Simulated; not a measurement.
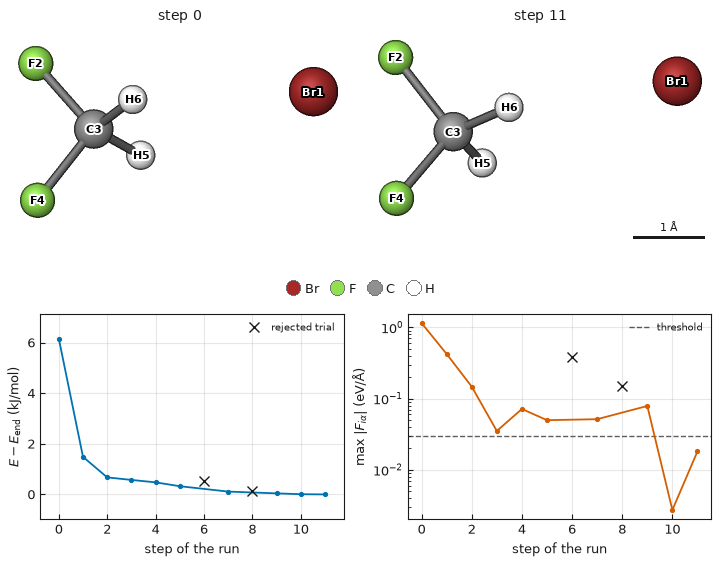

First and last geometry of a relaxation of CH$_{2}$BrF$_{2}$ (charge −1) (coarse preliminary run), with the history of the run. The picture is a ball-and-stick view, seen from a free direction.

All numbers below come from RKS PBE-D4/def2-SVPD.

Input file:
```yaml
crystal:
  periodic: [false, false, false]
  atoms:
    - {symbol: Br, position_ang: [-0.012400, -0.013500, -2.863300]}
    - {symbol: F, position_ang: [0.224300, 1.080100, 1.282600]}
    - {symbol: C, position_ang: [-0.015300, 0.004200, 0.493500]}
    - {symbol: F, position_ang: [0.201300, -1.089700, 1.270600]}
    - {symbol: H, position_ang: [-1.064800, 0.018100, 0.181100]}
    - {symbol: H, position_ang: [0.666800, 0.000900, -0.364500]}
basis:
  gaussian: {orbitals: def2-SVPD}
total_charge: -1
hamiltonian: {xc: pbe, dispersion: d4}
relax: {f_tol: 0.03, max_steps: 250}
```

Run as
```bash
dft run in.yaml --threads 4 --pin off --events-out ev --progress --plain --max-ram 9574MiB
```

**What do the curves and the structures tell?**

It converged. H5 moves most after the best rigid fit: 0.36 Å. By element the largest moves are H 0.36 Å, Br 0.33 Å, F 0.13 Å, C 0.08 Å. Near-neighbour distances that change, for instance: C3–F4 1.359 → 1.386 Å, C3–H6 1.096 → 1.115 Å, C3–H5 1.095 → 1.110 Å. Over 9 accepted moves (11 points after the start) the energy falls by 6.15 kJ/mol. The largest force component goes from 1.2 to 0.018 eV/Å. The line search rejected the trial steps at points 6, 8 of the run, counted from 0. Cost: 5.5 s on 4 threads of AMD EPYC 9R45 96-Core (shared host).

```csv
step,"E − E(0), kJ/mol","largest force component, eV/Å",note
0,0.00,1.1514,
1,-4.67,0.4238,
2,-5.48,0.1473,
3,-5.58,0.0352,
4,-5.68,0.0717,
5,-5.83,0.0499,
6,-5.61,0.3838,rejected
7,-6.04,0.0515,
8,-6.01,0.1498,rejected
9,-6.11,0.0790,
10,-6.15,0.0027,
11,-6.15,0.0182,
```

Limits of the set-up: the start holds two separate molecules, 2.6 Å apart at their closest, whose relative position is a soft coordinate.
